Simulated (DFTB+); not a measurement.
C4H9P: energy and gradient calculation

System: C4H9P.
Method: DFTB2, R-SCC (DFTB+ 25.1).

The geometry comes from this level: GFN2-xTB.

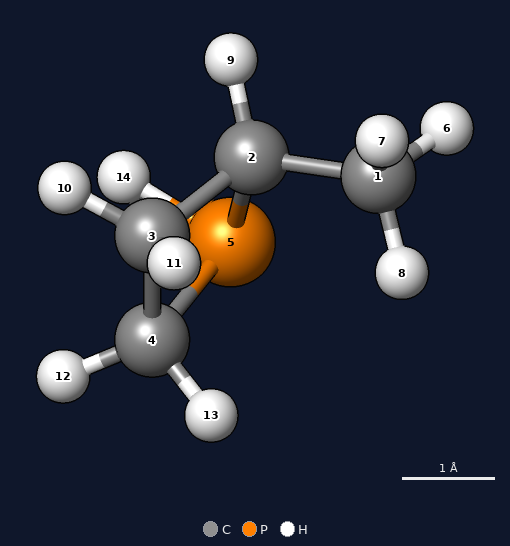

*The structure (ball-and-stick view, seen at a tilt; atoms are numbered from 1 in the order of the input).*

## The input (dftb_in.hsd)
```
# DFTB2 energy and gradient
Geometry = xyzFormat {
  <<< "mol.xyz"
}

Hamiltonian = DFTB {
  SCC = Yes
  SlaterKosterFiles = Type2FileNames {
    Prefix = "slakos/"
    Separator = ""
    Suffix = ".spl"
    LowerCaseTypeName = Yes
  }
  MaxAngularMomentum {
    C = "p"
    P = "d"
    H = "s"
  }
  SCCTolerance = 1e-09
}

Analysis {
  PrintForces = Yes
}

Options {
  WriteResultsTag = Yes
}

ParserOptions {
  ParserVersion = 14
}
```

## File mol.xyz
```
14

C     -1.100930     1.363550    -0.122460
C     -0.303540     0.325850     0.650180
C      1.068830     0.015310     0.025810
C      0.639560    -1.243100    -0.737950
P     -0.903010    -1.440310     0.315320
H     -2.108310     1.447410     0.280780
H     -0.618420     2.338250    -0.056330
H     -1.175750     1.086670    -1.172570
H     -0.270880     0.597390     1.708050
H      1.805010    -0.222850     0.793990
H      1.470190     0.815880    -0.598120
H      1.335240    -2.081260    -0.726360
H      0.365920    -1.030380    -1.772780
H     -0.203900    -1.972420     1.412430
```

Run on 1 thread of Intel Xeon @ 2.50GHz (Skylake/Cascade Lake), 192 GiB of memory available, shared host.

Launch command:
```bash
dftb+ > dftb.out
```

## Output
```
|  DFTB+ development version (commit: a23bfb2)

Reading input file 'dftb_in.hsd'
Parser version: 14

--------------------------------------------------------------------------------
Reading SK-files:
./slakos/cc.spl
./slakos/cp.spl
./slakos/ch.spl
./slakos/pp.spl
./slakos/ph.spl
./slakos/hh.spl
Done.

Processed input in HSD format written to 'dftb_pin.hsd'

Starting initialization...
--------------------------------------------------------------------------------
OpenMP threads:              1
Chosen random seed:          594589555
Current stacksize:           unlimited
Mode:                        Static calculation
Self consistent charges:     Yes
SCC-tolerance:                 0.100000E-08
Max. scc iterations:                    100
Shell resolved Hubbard:      No
Spin polarisation:           No
Nr. of up electrons:            15.000000
Nr. of down electrons:          15.000000
Periodic boundaries:         No
Electronic solver:           Relatively robust
Mixer:                       Broyden mixer
Mixing parameter:                  0.200000
Nr. of chrg. vec. in memory:            100
Max. SCC-cycles:                        100
Electronic temperature:              0.100000E-07 H      0.272114E-06 eV
Initial charges:             Set automatically (system chrg:   0.000E+00)
Included shells:             C:  s, p
                             P:  s, p, d
                             H:  s
Extra options:
                             Mulliken analysis
                             Force calculation
Force type                   original

--------------------------------------------------------------------------------

***  Geometry step: 0

 iSCC Total electronic   Diff electronic      SCC error
    1   -0.12184087E+02    0.00000000E+00    0.24132805E+00
    2   -0.12186151E+02   -0.12184087E+02    0.17363911E+00
    3   -0.12187686E+02   -0.20636570E-02    0.27545673E-01
    4   -0.12187724E+02   -0.15353749E-02    0.43875993E-02
    5   -0.12187725E+02   -0.38343906E-04    0.23696402E-02
    6   -0.12187726E+02   -0.83582682E-06    0.31162423E-03
    7   -0.12187726E+02   -0.33955733E-06    0.18833179E-04
    8   -0.12187726E+02   -0.92676409E-08    0.12410830E-04
    9   -0.12187726E+02   -0.60374816E-10    0.31082651E-05
   10   -0.12187726E+02   -0.36672887E-10    0.36870582E-06
   11   -0.12187726E+02   -0.15507595E-11    0.21848118E-07
   12   -0.12187726E+02   -0.21316282E-13    0.15333272E-07
   13   -0.12187726E+02    0.00000000E+00    0.11093482E-08
   14   -0.12187726E+02   -0.35527137E-14    0.68736794E-10

Total Energy:                      -12.0392943441 H         -327.6059 eV
Extrapolated to 0K:                -12.0392943441 H         -327.6059 eV
Total Mermin free energy:          -12.0392943441 H         -327.6059 eV
Force related energy:              -12.0392943441 H         -327.6059 eV

--------------------------------------------------------------------------------
--------------------------------------------------------------------------------
SCC                                    +       0.02 ( 83.1%)       0.04 ( 89.7%)
--------------------------------------------------------------------------------
Missing                                +       0.00 ( 16.9%)       0.00 ( 10.3%)
Total                                  =       0.02 (100.0%)       0.04 (100.0%)
--------------------------------------------------------------------------------
```

## File detailed.out
```
Fermi distribution function

Calculation with static geometry

********************************************************************************
 iSCC Total electronic   Diff electronic      SCC error
   14   -0.12187726E+02   -0.35527137E-14    0.68736794E-10
********************************************************************************

 Total charge:    -0.00000000

 Atomic gross charges (e)
 Atom           Charge
    1      -0.17472924
    2      -0.05284551
    3      -0.08991484
    4      -0.14791101
    5      -0.00715846
    6       0.05856626
    7       0.05788244
    8       0.06190630
    9       0.05321982
   10       0.05273065
   11       0.05332295
   12       0.06342187
   13       0.06455426
   14       0.00695450

Nr. of electrons (up):     30.00000000
Atom populations (up)
 Atom       Population
    1       4.17472924
    2       4.05284551
    3       4.08991484
    4       4.14791101
    5       5.00715846
    6       0.94143374
    7       0.94211756
    8       0.93809370
    9       0.94678018
   10       0.94726935
   11       0.94667705
   12       0.93657813
   13       0.93544574
   14       0.99304550

l-shell populations (up)
 Atom Sh.   l       Population
    1   1   0       1.25395633
    1   2   1       2.92077291
    2   1   0       1.24386354
    2   2   1       2.80898197
    3   1   0       1.23629768
    3   2   1       2.85361716
    4   1   0       1.27089812
    4   2   1       2.87701289
    5   1   0       1.69539506
    5   2   1       3.23485708
    5   3   2       0.07690632
    6   1   0       0.94143374
    7   1   0       0.94211756
    8   1   0       0.93809370
    9   1   0       0.94678018
   10   1   0       0.94726935
   11   1   0       0.94667705
   12   1   0       0.93657813
   13   1   0       0.93544574
   14   1   0       0.99304550

Orbital populations (up)
 Atom Sh.   l   m       Population  Label
    1   1   0   0       1.25395633  s
    1   2   1  -1       0.96457301  p_y
    1   2   1   0       0.97977671  p_z
    1   2   1   1       0.97642319  p_x
    2   1   0   0       1.24386354  s
    2   2   1  -1       0.92614285  p_y
    2   2   1   0       0.93907718  p_z
    2   2   1   1       0.94376194  p_x
    3   1   0   0       1.23629768  s
    3   2   1  -1       0.95055799  p_y
    3   2   1   0       0.96723715  p_z
    3   2   1   1       0.93582202  p_x
    4   1   0   0       1.27089812  s
    4   2   1  -1       0.95644947  p_y
    4   2   1   0       0.95365966  p_z
    4   2   1   1       0.96690375  p_x
    5   1   0   0       1.69539506  s
    5   2   1  -1       0.96940777  p_y
    5   2   1   0       0.99812926  p_z
    5   2   1   1       1.26732005  p_x
    5   3   2  -2       0.01534214  d_xy
    5   3   2  -1       0.03036259  d_yz
    5   3   2   0       0.01828486  d_z2
    5   3   2   1      -0.00642872  d_xz
    5   3   2   2       0.01934547  d_x2-y2
    6   1   0   0       0.94143374  s
    7   1   0   0       0.94211756  s
    8   1   0   0       0.93809370  s
    9   1   0   0       0.94678018  s
   10   1   0   0       0.94726935  s
   11   1   0   0       0.94667705  s
   12   1   0   0       0.93657813  s
   13   1   0   0       0.93544574  s
   14   1   0   0       0.99304550  s

Fermi level:                        -0.1434474319 H           -3.9034 eV
Band energy:                       -11.6799985151 H         -317.8289 eV
TS:                                  0.0000000000 H            0.0000 eV
Band free energy (E-TS):           -11.6799985151 H         -317.8289 eV
Extrapolated E(0K):                -11.6799985151 H         -317.8289 eV
Input / Output electrons (q):     30.0000000000     30.0000000000

Energy H0:                         -12.1913288609 H         -331.7429 eV
Energy SCC:                          0.0036032431 H            0.0980 eV
Total Electronic energy:           -12.1877256178 H         -331.6449 eV
Repulsive energy:                    0.1484312737 H            4.0390 eV
Total energy:                      -12.0392943441 H         -327.6059 eV
Extrapolated to 0:                 -12.0392943441 H         -327.6059 eV
Total Mermin free energy:          -12.0392943441 H         -327.6059 eV
Force related energy:              -12.0392943441 H         -327.6059 eV

Non-constrained calculation

SCC converged

Total Forces
    1      0.007351754762     -0.009307507245      0.006891843375
    2     -0.000551276218      0.009223147862     -0.010782542635
    3     -0.007606948580     -0.002066693624     -0.004738979443
    4      0.003304009496      0.006562081630      0.002637313821
    5     -0.019686683246     -0.009154847942     -0.001929234846
    6     -0.005614321917      0.001587258349      0.001799211149
    7      0.002256597035      0.006127848110     -0.000129746244
    8     -0.000733617997      0.000065707535     -0.006030861515
    9      0.001687558458      0.003692151457      0.009387486084
   10      0.005430957939     -0.001559493167      0.005529470062
   11      0.003461195462      0.006187302537     -0.005517622243
   12      0.006551418868     -0.004186079032     -0.001029282215
   13      0.001478399994      0.001546259241     -0.007032830136
   14      0.002670955944     -0.008717135711      0.010945774787

Maximal derivative component:        0.196867E-01 au

Dipole moment:    0.10989736    0.14367969   -0.03326510 au
Dipole moment:    0.27933125    0.36519736   -0.08455147 Debye
```

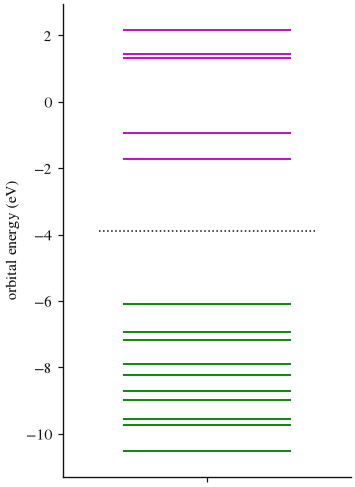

*Orbital energies near the frontier; the dotted line parts filled from empty levels, and levels within 0.02 eV of each other stand side by side.*

Highest filled −6.08 eV, lowest empty −1.73 eV, 4.35 eV apart.

## Results in brief

```json
{"quantity": "outcome", "value": "converged"}
{"quantity": "Mermin free energy", "value": "−12.039294 hartree"}
{"quantity": "basis functions", "value": "34"}
{"quantity": "largest force", "value": "1.121 eV/Å"}
{"quantity": "HOMO", "value": "−6.08 eV"}
{"quantity": "LUMO", "value": "−1.73 eV"}
{"quantity": "dipole moment", "value": "0.47 D"}
{"quantity": "peak memory", "value": "0.072 GiB"}
```

## Remarks

Settings chosen away from the usual ones: scf_conv.

Run time: the DFTB+ run behind this (14 atoms in its input) took 0.12 s of wall time on one thread of Intel Xeon Platinum 8259CL (Skylake/Cascade Lake). The machine was shared with other jobs.
